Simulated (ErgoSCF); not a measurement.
**C2HK (SMILES C#[C][K]): a chain of runs**

Aim: a single-point energy (HF/STO-3G), then the energy (HF/3-21G), then the energy (HF/6-31G), then the energy (HF/6-31G*), then the energy (HF/6-31G**), then the energy (HF/6-311G**), then the energy (HF/6-311G(2df,2pd)) of C2HK. 

Program for the calculation: ErgoSCF 3.8.

4 further runs of the same task are left out: 4 set aside as unsound or not needed.

## Step 1: The structure to begin with

The species is C2HK (4 atoms), meant as a singlet with charge 0. As SMILES, `C#[C][K]`. Geometry: a GFN2-xTB relaxation, a rough one for these elements and not checked as a minimum.

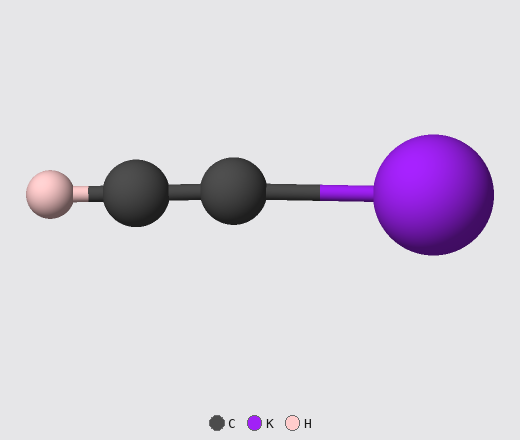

Viewed from a chosen angle; carbon dark grey, potassium purple, hydrogen pink.

## Step 2: The energy at HF/STO-3G (run 1)

molecule.xyz reads:

```xyz
4

C     -0.769310     0.497410    -0.270100
C      0.218230    -0.114020     0.052100
K      2.183540    -1.427560     0.775290
H     -1.632460     1.044170    -0.557300
```

run.inp reads:

```
set_nthreads(1)
molecule "molecule.xyz"
scf.output_mulliken_pop = 1
tmpdir = "."
scf.use_diagonalization = 1
basis = "STO-3G"
scf.max_number_of_iterations = 70
run "HF"
```

The basis set STO-3G is read from a file made from the Basis Set Exchange's data (not shown).

Run with:

```sh
ergo < run.inp
```

The program printed:

```text
[...]
INSC SCF_general constructor, number of basis functions: 24
[...]
INSC Energy   1 =       -546.18511314158
[...]
INDE E_LUMO =          0.16403836282
[...]
INSC Energy  16 =       -668.34653240657  ( diff     -0.000000000004093 )
[...]
RESC CONVERGED after  16 iterations.
RESC FINAL ENERGY:       -668.34653240657
[...]
INSC SCF: dipole_moment_x [atomic units] =       2.69010285
INSC SCF: dipole_moment_y [atomic units] =      -1.79641117
INSC SCF: dipole_moment_z [atomic units] =       0.98995412
[...]
```

Wall time 1.9 s (1 thread of Arm Neoverse V1, shared host); peak memory 0.26 GiB.

## Step 3: A single-point energy at HF/3-21G (run 2)

molecule.xyz is that of step 2.

run.inp, as its differences from that of step 2:

```diff
@@ -5,3 +5,3 @@
 scf.use_diagonalization = 1
-basis = "STO-3G"
+basis = "3-21G"
 scf.max_number_of_iterations = 70
```

The basis set 3-21G is read from a file made from the Basis Set Exchange's data (not shown).

Run with:

```sh
ergo < run.inp
```

The program printed:

```text
[...]
INSC SCF_general constructor, number of basis functions: 37
[...]
INSC Energy   1 =       -388.66343243340
[...]
INDE E_LUMO =         -0.00858229404
[...]
INSC Energy  17 =       -671.96078775854  ( diff     -0.000000000001137 )
[...]
RESC CONVERGED after  17 iterations.
RESC FINAL ENERGY:       -671.96078775854
[...]
INSC SCF: dipole_moment_x [atomic units] =       2.99009230
INSC SCF: dipole_moment_y [atomic units] =      -2.00702307
INSC SCF: dipole_moment_z [atomic units] =       1.11066940
[...]
```

Run time: 2.3 s. Hardware: 1 thread of Arm Neoverse V1, shared host; peak memory 0.26 GiB.

Runs 3 to 6 aren't shown in full; the table further down has their settings and results.

## Step 4: A single-point energy at HF/6-311G(2df,2pd) (run 7)

molecule.xyz is that of step 3.

run.inp, as its differences from that of step 3:

```diff
@@ -5,3 +5,3 @@
 scf.use_diagonalization = 1
-basis = "3-21G"
+basis = "6-311G(2df,2pd)"
 scf.max_number_of_iterations = 70
```

The basis set 6-311G(2df,2pd) is read from a file made from the Basis Set Exchange's data (not shown).

Run with:

```sh
ergo < run.inp
```

The program printed:

```text
[...]
INSC SCF_general constructor, number of basis functions: 125
[...]
INSC Energy   1 =       -179.82714907036
[...]
INDE E_LUMO =         -0.00523991003
[...]
INSC Energy  18 =       -675.41450262870  ( diff     -0.000000000001478 )
[...]
RESC CONVERGED after  18 iterations.
RESC FINAL ENERGY:       -675.41450262870
[...]
INSC SCF: dipole_moment_x [atomic units] =       2.77710370
INSC SCF: dipole_moment_y [atomic units] =      -1.86069660
INSC SCF: dipole_moment_z [atomic units] =       1.02842764
[...]
```

Run time: 2.5 min. Hardware: 1 thread of Arm Neoverse V1, shared host; peak memory 0.27 GiB.

## Step 5: Overview of the runs

```tsv
run	level	energy (Eh)	dipole moment (D)	wall time
1	HF/STO-3G	-668.346532	8.60	1.9 s
2	HF/3-21G	-671.960788	9.58	2.3 s
3	HF/6-31G	-675.328715	8.81	17 s
4	HF/6-31G* (spherical functions)	-675.357560	8.71	28 s
5	HF/6-31G** (spherical functions)	-675.359750	8.72	30 s
6	HF/6-311G**	-675.407881	8.93	23 s
7	HF/6-311G(2df,2pd)	-675.414503	8.89	2.5 min
```

## Step 6: Outcome

```
                                quantity          value
 run 7, HF/6-311G(2df,2pd): total energy  -675.41450 Eh
run 7, HF/6-311G(2df,2pd): dipole moment         8.89 D
```

What this shows: The dipole moment (its size) runs from 8.60 D (HF/STO-3G) to 9.58 D (HF/3-21G). In run 1 the basis is minimal, so the values are rough. All runs together took 4.2 min, the longest 2.5 min.
